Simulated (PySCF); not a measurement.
```xyz
5
charge 0, multiplicity 1
O    -0.2383   -1.1049   -0.9766
S    -0.0639   -0.1609    0.0428
O    -0.3608   -0.3767    1.3940
F    -0.7443    1.2117   -0.4131
F     1.4159    0.4336   -0.0642
```

Work out the structure from the coordinates.

It has 5 atoms: 1 sulfur, 2 oxygen and 2 fluorine (SO2F2). Its SMILES string is `O=S(=O)(F)F`.

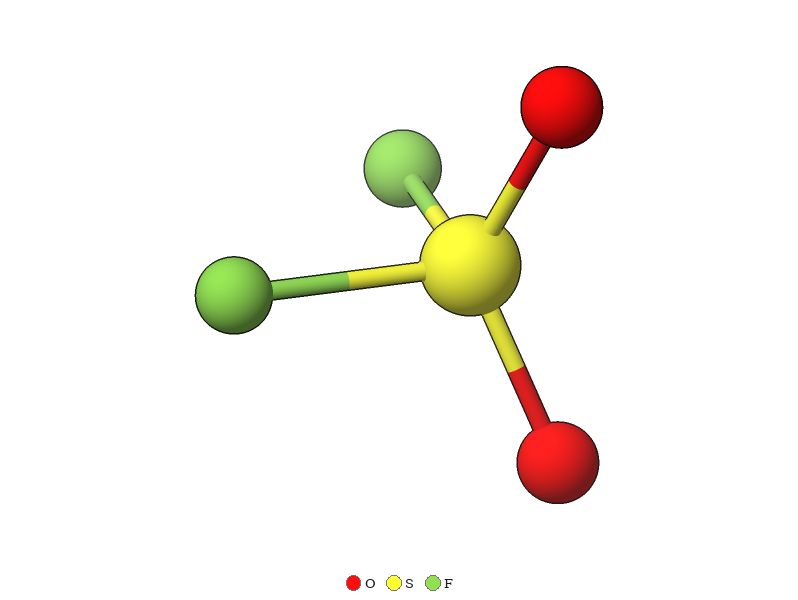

(Drawn from a calculation with PySCF.)

The TDDFT wB97X-D/def2-SVPD run behind this (5 atoms in its input) took 6.5 s of wall time on one thread of Intel Xeon 6975P-C, with a peak memory of 0.48 GiB. The host was shared with other jobs.
